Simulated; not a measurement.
Molecular dynamics, with input and output: BH4OF (part 1 of 3)

System: BH4OF.
Method: RHF/def2-SVPD.

It belongs to a series of runs on one base structure; here: dynamics from the highest image of the converged band. Figures and captions count atoms from 1; the log counts them from 0 in places.

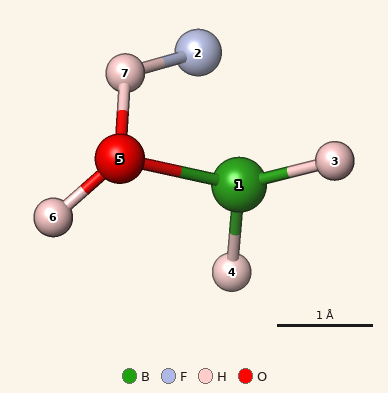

The structure as given in the input (ball-and-stick view, seen at a tilt; atoms are numbered from 1 in the order of the input). Bond lengths as drawn: B–H 1.19 to 1.20 Å, B–O 1.51 Å, F–H 1.12 Å and H–O 0.94 to 1.22 Å.

Input
```yaml
crystal:
  periodic: [false, false, false]
  atoms:
    - { symbol: B, position_ang: [0.049179, -0.251592, -0.073242] }
    - { symbol: F, position_ang: [-0.01811, 0.073315, 1.566267] }
    - { symbol: H, position_ang: [1.086653, 0.186686, -0.463614] }
    - { symbol: H, position_ang: [-0.996767, 0.069035, -0.557103] }
    - { symbol: O, position_ang: [0.119208, -1.685937, 0.38177] }
    - { symbol: H, position_ang: [-0.642899, -2.206998, 0.181627] }
    - { symbol: H, position_ang: [0.044534, -1.038107, 1.408895] }
basis:
  gaussian: { orbitals: def2-SVPD }
hamiltonian:
  xc: hf
md:
  timestep: 0.5
  n_steps: 200
  ensemble: nve
  temperature: 300.0
  initial_velocities: maxwell_boltzmann
  seed: 7785
```

Run on 1 thread of Arm Neoverse V2, 24 GiB of memory available, shared host.

Launched with:
```bash
dft run input.yaml --threads 1 --pin off --max-ram 2048MiB --backend cpu --events-out ev --progress --plain --runs-dir out
```

Log
```
Engine: dft, aarch64-unknown-linux-gnu
Functional definition: HF
  exchange = exact_x
  correlation = 0
881 factors; their error is unknown
mean field evaluation 1: about -5471.6441 eV, gradient 3.2e1 eV
mean field evaluation 2: about -5473.2155 eV, gradient 1.7e1 eV
mean field evaluation 4: about -5473.6758 eV, gradient 3.3e-1 eV
mean field evaluation 8: about -5473.8444 eV, gradient 6.0e-4 eV
mean field -5473.84439175 eV, -201.1600710918 hartree, gradient 1.3e-5 eV, S^2 0.000000; 0 other end points of the search recorded, 0 dependent functions left out
the calculation of the forces begins
reference -5473.84439175 eV, -201.1600710918 hartree; 13, 13 occupied and 85, 85 virtual orbitals, 881 factors
md step     0: t =     0.00 fs  T =   300.0 K  F+E_penalty+E_count = -5473.84439175 eV  E_kin = 0.193890 eV  conserved = -5473.65050175 eV  (30 SCF iters)
these checks for a lower state are left out or cut short: starts, cluster_reference, orbital_swaps, neighbouring_geometries, increment
881 factors; their error is unknown
mean field evaluation 16: about -5473.8425 eV, gradient 6.3e-4 eV
mean field -5473.84251672 eV, -201.1600021857 hartree, gradient 2.5e-5 eV, S^2 0.000000; 0 other end points of the search recorded, 0 dependent functions left out
the calculation of the forces begins
reference -5473.84251672 eV, -201.1600021857 hartree; 13, 13 occupied and 85, 85 virtual orbitals, 881 factors
md step     1: t =     0.50 fs  T =   297.1 K  F+E_penalty+E_count = -5473.84251672 eV  E_kin = 0.192023 eV  conserved = -5473.65049322 eV  (28 SCF iters)
[... from here on the SCF iterations and repeated set-up lines of each step are left out, up to the last step ...]
md step     2: t =     1.00 fs  T =   288.0 K  F+E_penalty+E_count = -5473.83660083 eV  E_kin = 0.186140 eV  conserved = -5473.65046054 eV  (28 SCF iters)
md step     3: t =     1.50 fs  T =   273.5 K  F+E_penalty+E_count = -5473.82718392 eV  E_kin = 0.176774 eV  conserved = -5473.65040969 eV  (28 SCF iters)
md step     4: t =     2.00 fs  T =   254.9 K  F+E_penalty+E_count = -5473.81510324 eV  E_kin = 0.164755 eV  conserved = -5473.65034824 eV  (28 SCF iters)
md step     5: t =     2.50 fs  T =   233.8 K  F+E_penalty+E_count = -5473.80137249 eV  E_kin = 0.151088 eV  conserved = -5473.65028420 eV  (28 SCF iters)
md step     6: t =     3.00 fs  T =   211.7 K  F+E_penalty+E_count = -5473.78705608 eV  E_kin = 0.136832 eV  conserved = -5473.65022360 eV  (28 SCF iters)
md step     7: t =     3.50 fs  T =   190.3 K  F+E_penalty+E_count = -5473.77316368 eV  E_kin = 0.122992 eV  conserved = -5473.65017149 eV  (28 SCF iters)
md step     8: t =     4.00 fs  T =   170.9 K  F+E_penalty+E_count = -5473.76056905 eV  E_kin = 0.110438 eV  conserved = -5473.65013092 eV  (28 SCF iters)
md step     9: t =     4.50 fs  T =   154.5 K  F+E_penalty+E_count = -5473.74995855 eV  E_kin = 0.099855 eV  conserved = -5473.65010356 eV  (28 SCF iters)
md step    10: t =     5.00 fs  T =   141.9 K  F+E_penalty+E_count = -5473.74180355 eV  E_kin = 0.091714 eV  conserved = -5473.65008918 eV  (28 SCF iters)
md step    11: t =     5.50 fs  T =   133.5 K  F+E_penalty+E_count = -5473.73635847 eV  E_kin = 0.086272 eV  conserved = -5473.65008653 eV  (29 SCF iters)
md step    12: t =     6.00 fs  T =   129.3 K  F+E_penalty+E_count = -5473.73368236 eV  E_kin = 0.083590 eV  conserved = -5473.65009255 eV  (29 SCF iters)
md step    13: t =     6.50 fs  T =   129.3 K  F+E_penalty+E_count = -5473.73368867 eV  E_kin = 0.083586 eV  conserved = -5473.65010268 eV  (30 SCF iters)
md step    14: t =     7.00 fs  T =   133.2 K  F+E_penalty+E_count = -5473.73621873 eV  E_kin = 0.086107 eV  conserved = -5473.65011161 eV  (30 SCF iters)
md step    15: t =     7.50 fs  T =   140.8 K  F+E_penalty+E_count = -5473.74112739 eV  E_kin = 0.091013 eV  conserved = -5473.65011455 eV  (30 SCF iters)
md step    16: t =     8.00 fs  T =   152.0 K  F+E_penalty+E_count = -5473.74836035 eV  E_kin = 0.098252 eV  conserved = -5473.65010867 eV  (30 SCF iters)
md step    17: t =     8.50 fs  T =   167.0 K  F+E_penalty+E_count = -5473.75800054 eV  E_kin = 0.107906 eV  conserved = -5473.65009417 eV  (30 SCF iters)
md step    18: t =     9.00 fs  T =   186.0 K  F+E_penalty+E_count = -5473.77026709 eV  E_kin = 0.120193 eV  conserved = -5473.65007449 eV  (29 SCF iters)
md step    19: t =     9.50 fs  T =   209.5 K  F+E_penalty+E_count = -5473.78546409 eV  E_kin = 0.135409 eV  conserved = -5473.65005553 eV  (29 SCF iters)
md step    20: t =    10.00 fs  T =   238.0 K  F+E_penalty+E_count = -5473.80389026 eV  E_kin = 0.153846 eV  conserved = -5473.65004448 eV  (52 SCF iters)
md step    21: t =    10.50 fs  T =   271.8 K  F+E_penalty+E_count = -5473.82572860 eV  E_kin = 0.175680 eV  conserved = -5473.65004863 eV  (29 SCF iters)
md step    22: t =    11.00 fs  T =   310.8 K  F+E_penalty+E_count = -5473.85093579 eV  E_kin = 0.200862 eV  conserved = -5473.65007415 eV  (29 SCF iters)
md step    23: t =    11.50 fs  T =   354.4 K  F+E_penalty+E_count = -5473.87915173 eV  E_kin = 0.229027 eV  conserved = -5473.65012431 eV  (29 SCF iters)
md step    24: t =    12.00 fs  T =   401.5 K  F+E_penalty+E_count = -5473.90965867 eV  E_kin = 0.259462 eV  conserved = -5473.65019621 eV  (29 SCF iters)
md step    25: t =    12.50 fs  T =   450.5 K  F+E_penalty+E_count = -5473.94143832 eV  E_kin = 0.291161 eV  conserved = -5473.65027707 eV  (29 SCF iters)
md step    26: t =    13.00 fs  T =   499.8 K  F+E_penalty+E_count = -5473.97338064 eV  E_kin = 0.323038 eV  conserved = -5473.65034263 eV  (29 SCF iters)
md step    27: t =    13.50 fs  T =   548.2 K  F+E_penalty+E_count = -5474.00465357 eV  E_kin = 0.354289 eV  conserved = -5473.65036422 eV  (29 SCF iters)
md step    28: t =    14.00 fs  T =   595.4 K  F+E_penalty+E_count = -5474.03511727 eV  E_kin = 0.384791 eV  conserved = -5473.65032655 eV  (29 SCF iters)
md step    29: t =    14.50 fs  T =   642.5 K  F+E_penalty+E_count = -5474.06551212 eV  E_kin = 0.415262 eV  conserved = -5473.65024965 eV  (28 SCF iters)
md step    30: t =    15.00 fs  T =   691.5 K  F+E_penalty+E_count = -5474.09712407 eV  E_kin = 0.446934 eV  conserved = -5473.65018958 eV  (29 SCF iters)
md step    31: t =    15.50 fs  T =   743.8 K  F+E_penalty+E_count = -5474.13092856 eV  E_kin = 0.480721 eV  conserved = -5473.65020766 eV  (29 SCF iters)
md step    32: t =    16.00 fs  T =   799.0 K  F+E_penalty+E_count = -5474.16669509 eV  E_kin = 0.516374 eV  conserved = -5473.65032151 eV  (28 SCF iters)
md step    33: t =    16.50 fs  T =   854.5 K  F+E_penalty+E_count = -5474.20275329 eV  E_kin = 0.552268 eV  conserved = -5473.65048569 eV  (29 SCF iters)
md step    34: t =    17.00 fs  T =   906.8 K  F+E_penalty+E_count = -5474.23668781 eV  E_kin = 0.586064 eV  conserved = -5473.65062421 eV  (29 SCF iters)
md step    35: t =    17.50 fs  T =   952.8 K  F+E_penalty+E_count = -5474.26648855 eV  E_kin = 0.615805 eV  conserved = -5473.65068346 eV  (29 SCF iters)
md step    36: t =    18.00 fs  T =   991.3 K  F+E_penalty+E_count = -5474.29137017 eV  E_kin = 0.640708 eV  conserved = -5473.65066175 eV  (29 SCF iters)
md step    37: t =    18.50 fs  T =  1023.1 K  F+E_penalty+E_count = -5474.31181109 eV  E_kin = 0.661211 eV  conserved = -5473.65059998 eV  (29 SCF iters)
md step    38: t =    19.00 fs  T =  1049.6 K  F+E_penalty+E_count = -5474.32892907 eV  E_kin = 0.678376 eV  conserved = -5473.65055287 eV  (29 SCF iters)
md step    39: t =    19.50 fs  T =  1072.4 K  F+E_penalty+E_count = -5474.34362926 eV  E_kin = 0.693069 eV  conserved = -5473.65056074 eV  (29 SCF iters)
md step    40: t =    20.00 fs  T =  1091.3 K  F+E_penalty+E_count = -5474.35596880 eV  E_kin = 0.705337 eV  conserved = -5473.65063148 eV  (29 SCF iters)
md step    41: t =    20.50 fs  T =  1105.2 K  F+E_penalty+E_count = -5474.36503720 eV  E_kin = 0.714305 eV  conserved = -5473.65073266 eV  (29 SCF iters)
md step    42: t =    21.00 fs  T =  1112.0 K  F+E_penalty+E_count = -5474.36947304 eV  E_kin = 0.718675 eV  conserved = -5473.65079829 eV  (29 SCF iters)
md step    43: t =    21.50 fs  T =  1110.5 K  F+E_penalty+E_count = -5474.36849187 eV  E_kin = 0.717735 eV  conserved = -5473.65075697 eV  (29 SCF iters)
md step    44: t =    22.00 fs  T =  1102.2 K  F+E_penalty+E_count = -5474.36295822 eV  E_kin = 0.712377 eV  conserved = -5473.65058171 eV  (29 SCF iters)
md step    45: t =    22.50 fs  T =  1091.5 K  F+E_penalty+E_count = -5474.35574752 eV  E_kin = 0.705418 eV  conserved = -5473.65032943 eV  (29 SCF iters)
md step    46: t =    23.00 fs  T =  1084.2 K  F+E_penalty+E_count = -5474.35084486 eV  E_kin = 0.700724 eV  conserved = -5473.65012073 eV  (29 SCF iters)
md step    47: t =    23.50 fs  T =  1085.4 K  F+E_penalty+E_count = -5474.35153595 eV  E_kin = 0.701486 eV  conserved = -5473.65005009 eV  (29 SCF iters)
md step    48: t =    24.00 fs  T =  1096.9 K  F+E_penalty+E_count = -5474.35901469 eV  E_kin = 0.708909 eV  conserved = -5473.65010600 eV  (29 SCF iters)
md step    49: t =    24.50 fs  T =  1117.7 K  F+E_penalty+E_count = -5474.37255069 eV  E_kin = 0.722361 eV  conserved = -5473.65018924 eV  (29 SCF iters)
md step    50: t =    25.00 fs  T =  1146.1 K  F+E_penalty+E_count = -5474.39095282 eV  E_kin = 0.740745 eV  conserved = -5473.65020828 eV  (29 SCF iters)
md step    51: t =    25.50 fs  T =  1181.8 K  F+E_penalty+E_count = -5474.41395254 eV  E_kin = 0.763803 eV  conserved = -5473.65014954 eV  (29 SCF iters)
md step    52: t =    26.00 fs  T =  1226.0 K  F+E_penalty+E_count = -5474.44244254 eV  E_kin = 0.792371 eV  conserved = -5473.65007126 eV  (28 SCF iters)
md step    53: t =    26.50 fs  T =  1280.5 K  F+E_penalty+E_count = -5474.47760826 eV  E_kin = 0.827556 eV  conserved = -5473.65005256 eV  (29 SCF iters)
md step    54: t =    27.00 fs  T =  1345.4 K  F+E_penalty+E_count = -5474.51970125 eV  E_kin = 0.869555 eV  conserved = -5473.65014596 eV  (29 SCF iters)
md step    55: t =    27.50 fs  T =  1418.6 K  F+E_penalty+E_count = -5474.56720157 eV  E_kin = 0.916848 eV  conserved = -5473.65035374 eV  (29 SCF iters)
md step    56: t =    28.00 fs  T =  1494.9 K  F+E_penalty+E_count = -5474.61677161 eV  E_kin = 0.966147 eV  conserved = -5473.65062493 eV  (52 SCF iters)
md step    57: t =    28.50 fs  T =  1567.7 K  F+E_penalty+E_count = -5474.66406112 eV  E_kin = 1.013191 eV  conserved = -5473.65086997 eV  (29 SCF iters)
md step    58: t =    29.00 fs  T =  1631.0 K  F+E_penalty+E_count = -5474.70511838 eV  E_kin = 1.054123 eV  conserved = -5473.65099576 eV  (29 SCF iters)
md step    59: t =    29.50 fs  T =  1681.7 K  F+E_penalty+E_count = -5474.73782639 eV  E_kin = 1.086867 eV  conserved = -5473.65095982 eV  (29 SCF iters)
md step    60: t =    30.00 fs  T =  1720.1 K  F+E_penalty+E_count = -5474.76252386 eV  E_kin = 1.111710 eV  conserved = -5473.65081393 eV  (29 SCF iters)
md step    61: t =    30.50 fs  T =  1749.2 K  F+E_penalty+E_count = -5474.78120103 eV  E_kin = 1.130519 eV  conserved = -5473.65068235 eV  (29 SCF iters)
md step    62: t =    31.00 fs  T =  1771.6 K  F+E_penalty+E_count = -5474.79564187 eV  E_kin = 1.144976 eV  conserved = -5473.65066592 eV  (29 SCF iters)
md step    63: t =    31.50 fs  T =  1787.4 K  F+E_penalty+E_count = -5474.80594027 eV  E_kin = 1.155187 eV  conserved = -5473.65075309 eV  (29 SCF iters)
md step    64: t =    32.00 fs  T =  1794.6 K  F+E_penalty+E_count = -5474.81066998 eV  E_kin = 1.159834 eV  conserved = -5473.65083575 eV  (29 SCF iters)
md step    65: t =    32.50 fs  T =  1791.2 K  F+E_penalty+E_count = -5474.80848475 eV  E_kin = 1.157675 eV  conserved = -5473.65081023 eV  (29 SCF iters)
md step    66: t =    33.00 fs  T =  1777.9 K  F+E_penalty+E_count = -5474.79968453 eV  E_kin = 1.149028 eV  conserved = -5473.65065658 eV  (29 SCF iters)
md step    67: t =    33.50 fs  T =  1757.9 K  F+E_penalty+E_count = -5474.78655529 eV  E_kin = 1.136119 eV  conserved = -5473.65043588 eV  (29 SCF iters)
md step    68: t =    34.00 fs  T =  1736.4 K  F+E_penalty+E_count = -5474.77245712 eV  E_kin = 1.122218 eV  conserved = -5473.65023899 eV  (29 SCF iters)
md step    69: t =    34.50 fs  T =  1717.9 K  F+E_penalty+E_count = -5474.76041669 eV  E_kin = 1.110281 eV  conserved = -5473.65013564 eV  (29 SCF iters)
md step    70: t =    35.00 fs  T =  1704.9 K  F+E_penalty+E_count = -5474.75201995 eV  E_kin = 1.101873 eV  conserved = -5473.65014745 eV  (29 SCF iters)
md step    71: t =    35.50 fs  T =  1697.1 K  F+E_penalty+E_count = -5474.74706344 eV  E_kin = 1.096822 eV  conserved = -5473.65024138 eV  (29 SCF iters)
md step    72: t =    36.00 fs  T =  1692.3 K  F+E_penalty+E_count = -5474.74407855 eV  E_kin = 1.093737 eV  conserved = -5473.65034170 eV  (29 SCF iters)
md step    73: t =    36.50 fs  T =  1688.3 K  F+E_penalty+E_count = -5474.74152423 eV  E_kin = 1.091161 eV  conserved = -5473.65036363 eV  (29 SCF iters)
md step    74: t =    37.00 fs  T =  1684.7 K  F+E_penalty+E_count = -5474.73908259 eV  E_kin = 1.088814 eV  conserved = -5473.65026898 eV  (29 SCF iters)
md step    75: t =    37.50 fs  T =  1683.6 K  F+E_penalty+E_count = -5474.73820245 eV  E_kin = 1.088092 eV  conserved = -5473.65011064 eV  (29 SCF iters)
md step    76: t =    38.00 fs  T =  1688.5 K  F+E_penalty+E_count = -5474.74126329 eV  E_kin = 1.091252 eV  conserved = -5473.65001092 eV  (29 SCF iters)
md step    77: t =    38.50 fs  T =  1701.5 K  F+E_penalty+E_count = -5474.74973956 eV  E_kin = 1.099677 eV  conserved = -5473.65006292 eV  (29 SCF iters)
md step    78: t =    39.00 fs  T =  1721.5 K  F+E_penalty+E_count = -5474.76283150 eV  E_kin = 1.112590 eV  conserved = -5473.65024140 eV  (29 SCF iters)
md step    79: t =    39.50 fs  T =  1744.4 K  F+E_penalty+E_count = -5474.77784354 eV  E_kin = 1.127420 eV  conserved = -5473.65042318 eV  (29 SCF iters)
md step    80: t =    40.00 fs  T =  1766.2 K  F+E_penalty+E_count = -5474.79201335 eV  E_kin = 1.141518 eV  conserved = -5473.65049503 eV  (29 SCF iters)
md step    81: t =    40.50 fs  T =  1785.2 K  F+E_penalty+E_count = -5474.80423043 eV  E_kin = 1.153796 eV  conserved = -5473.65043431 eV  (29 SCF iters)
md step    82: t =    41.00 fs  T =  1802.7 K  F+E_penalty+E_count = -5474.81542040 eV  E_kin = 1.165116 eV  conserved = -5473.65030437 eV  (29 SCF iters)
md step    83: t =    41.50 fs  T =  1821.8 K  F+E_penalty+E_count = -5474.82760406 eV  E_kin = 1.177405 eV  conserved = -5473.65019866 eV  (29 SCF iters)
md step    84: t =    42.00 fs  T =  1844.7 K  F+E_penalty+E_count = -5474.84244915 eV  E_kin = 1.192261 eV  conserved = -5473.65018788 eV  (29 SCF iters)
md step    85: t =    42.50 fs  T =  1872.0 K  F+E_penalty+E_count = -5474.86015235 eV  E_kin = 1.209861 eV  conserved = -5473.65029109 eV  (29 SCF iters)
md step    86: t =    43.00 fs  T =  1901.1 K  F+E_penalty+E_count = -5474.87913492 eV  E_kin = 1.228665 eV  conserved = -5473.65046942 eV  (29 SCF iters)
md step    87: t =    43.50 fs  T =  1927.9 K  F+E_penalty+E_count = -5474.89666417 eV  E_kin = 1.246025 eV  conserved = -5473.65063939 eV  (29 SCF iters)
md step    88: t =    44.00 fs  T =  1948.7 K  F+E_penalty+E_count = -5474.91016566 eV  E_kin = 1.259454 eV  conserved = -5473.65071135 eV  (29 SCF iters)
md step    89: t =    44.50 fs  T =  1961.9 K  F+E_penalty+E_count = -5474.91859473 eV  E_kin = 1.267946 eV  conserved = -5473.65064866 eV  (29 SCF iters)
md step    90: t =    45.00 fs  T =  1968.8 K  F+E_penalty+E_count = -5474.92295693 eV  E_kin = 1.272446 eV  conserved = -5473.65051124 eV  (29 SCF iters)
md step    91: t =    45.50 fs  T =  1972.7 K  F+E_penalty+E_count = -5474.92537140 eV  E_kin = 1.274946 eV  conserved = -5473.65042538 eV  (29 SCF iters)
```

Timing: the run behind this (7 atoms in its input) needed 2.4 min (wall time) on one thread of Arm Neoverse V2. The machine was shared, and the program was a development build.
